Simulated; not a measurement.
# TlAg3S2: the cost of one run

Computed with an electronic-structure code (DFT PBE, scalar-relativistic, plane waves, PAW, unless a step's input says otherwise).

## 1. The structure to begin with

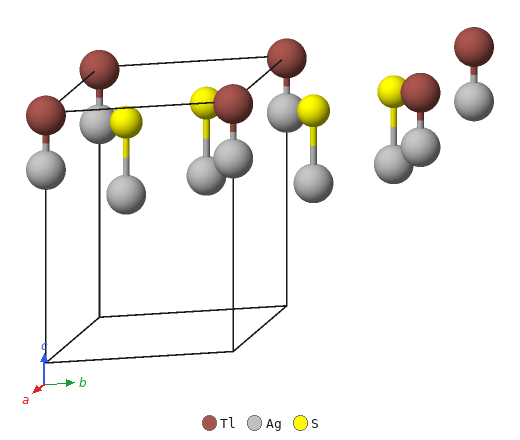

The starting structure, seen slightly off an axis (thallium brown, silver light grey, sulfur yellow). 1×2×1 cells are drawn. Atoms on the faces are drawn again on the opposite ones.

As a file:

```
Tl Ag S
1.0
     5.78248    0.00000    0.00000
    -2.89124    5.00777    0.00000
     0.00000    0.00000    7.73658
Tl Ag S
1 3 2
Direct
  0.00000 0.00000 0.98900
  0.33333 0.66667 0.59622
  0.66667 0.33333 0.59622
  0.00000 0.00000 0.77146
  0.33333 0.66667 0.88631
  0.66667 0.33333 0.88631
```

A structure generator made this guess: random cell by space group and Wyckoff sites (P6mm, No. 183). The dimensions are guesses.

## 2. Probe: one point on a coarse mesh

The input, input.yaml:

```yaml
crystal:
  lattice:
    - [5.78247676, 0.0, 0.0]
    - [-2.89123838, 5.00777177, 0.0]
    - [0.0, 0.0, 7.73658406]
  atoms:
    - { symbol: Tl, position: [0.0, 0.0, 0.98900489] }
    - { symbol: Ag, position: [0.33333333, 0.66666667, 0.59622371] }
    - { symbol: Ag, position: [0.66666667, 0.33333333, 0.59622371] }
    - { symbol: Ag, position: [0.0, 0.0, 0.77145631] }
    - { symbol: S, position: [0.33333333, 0.66666667, 0.88630854] }
    - { symbol: S, position: [0.66666667, 0.33333333, 0.88630854] }
basis:
  ecutwfc: 420
kpoints:
  mp_grid: { grid: [3, 3, 2] }
hamiltonian:
  xc: pbe
scf:
  occupations: { method: gaussian, width: 0.1 }
  lower_state_search: "off"
output:
  forces: true
  stress: true
  eigenvalues: true
```

On the command line:

```bash
> dft run input.yaml --threads 1 --pin off --max-ram 2560MiB --backend cpu --events-out ev --progress --plain --runs-dir out
```

Q: Estimate wall time and peak memory on 1 thread of Intel Xeon at 2.50GHz (Skylake/Cascade Lake), shared host.

About 14 s, with a peak of 0.44 GiB.
